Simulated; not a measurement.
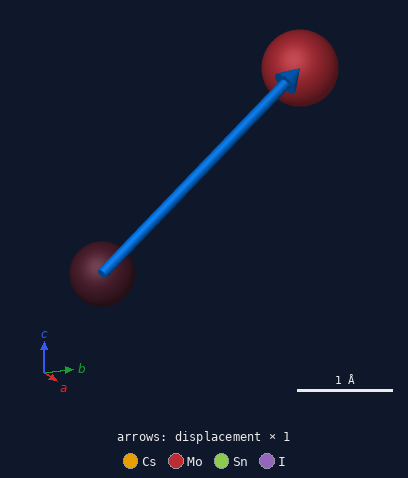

A relaxation of a defect cell of composition Cs$_{7}$MoSn$_{8}$I$_{24}$. The starting structure is drawn faded, the final one solid; blue arrows show the displacements, at their true length.

A ball-and-stick model of the atoms within 4.2 Å of the atom that moves most (axes of the cell of the calculation (origin shifted)), seen slightly off an axis.

Theory: DFT, PBEsol, PAW, plane waves. Settings: plane-wave cutoff 420 eV; k-point mesh 1 × 1 × 1; mesh shifted by (0.25, 0.25, 0.25); collinear spin; atoms relaxed in a fixed cell; force threshold 0.03 eV/Å; at most 80 steps.

Question: Atoms of which element are displaced furthest, and by how much?

Answer: Molybdenum: up to 3.26 Å, against 1.66 Å for iodine.

Question: What happened in the run?

Answer: After 29 geometry steps the energy has fallen by 2.585 eV per cell of the calculation. The largest force component goes from 0.24 to 0.01 eV/Å. The forces were under the threshold at step 3 (counted from 0), but the run went on from there. The atom that moves furthest is the Mo atom (3.26 Å along [−1 3 2]). Largest moves by element: Mo 3.26 Å, I 1.66 Å, Cs 0.55 Å, Sn 0.37 Å. The cell doesn't change. Cost: 36 s on 1 × NVIDIA GB200 with 8 threads of Arm Neoverse-V2, peak memory 2.5 GiB.
